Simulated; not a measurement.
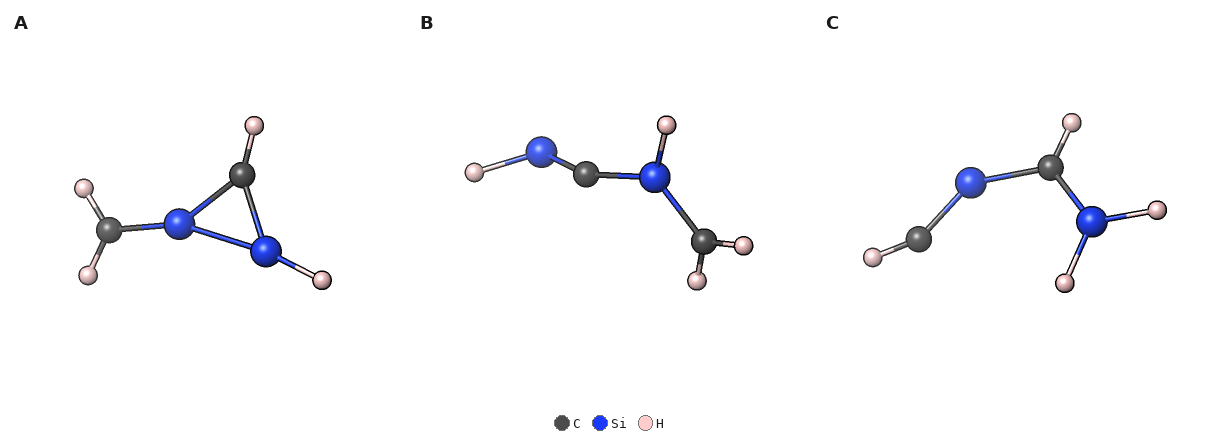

3 stationary structures of one formula. Geometries: PBE0-D4/def2-TZVP. Electronic energies: PBE0-D4/def2-TZVPP, without zero-point energy. No frequency run is at hand to confirm each as a minimum. Each is one conformer, not always the lowest.

> Which structure is the most stable?

A is lowest (Cs); B lies 1.262 eV above it (C1), C lies 1.539 eV above it (Cs).

Run times: 3 timed runs behind this (PBE0-D4/def2-TZVPP; inputs of 8 atoms) needed 3.3 to 8.5 s of wall time each, on 2 threads of AMD EPYC 7571 or Arm Neoverse V2. The hosts were shared with other jobs. The program was a development build.
